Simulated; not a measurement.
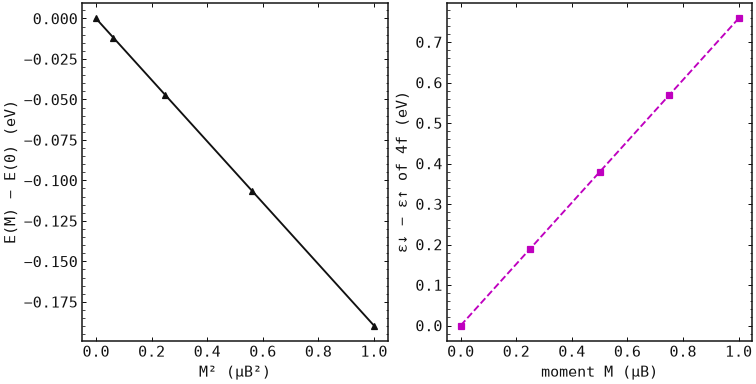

For Tm in [Xe] 4f13 6s2, the spin moment of the 4f shell is fixed at a series of values. Level of theory: scalar-relativistic Kohn-Sham, PBEsol, spin-polarised, spherical densities, finite nucleus. Computed with the in-house radial solver. The plot shows the energy and the exchange splitting.

**Describe both curves.**

The energy falls with the moment, to −0.190 eV at M = 1 μB, the largest moment run; with one electron or hole in the shell the exact energy would hardly depend on M, so most of the fall is the functional's fractional-spin error. A fit E = −I M²/4 gives an exchange integral I of about 0.76 eV, and the exchange splitting grows nearly in proportion to M, to 0.758 eV (0.76 eV per μB).

Time and hardware: 5 timed runs behind this took 0.5 to 0.66 s of wall time each (median 0.62 s), on one thread (processor not recorded).
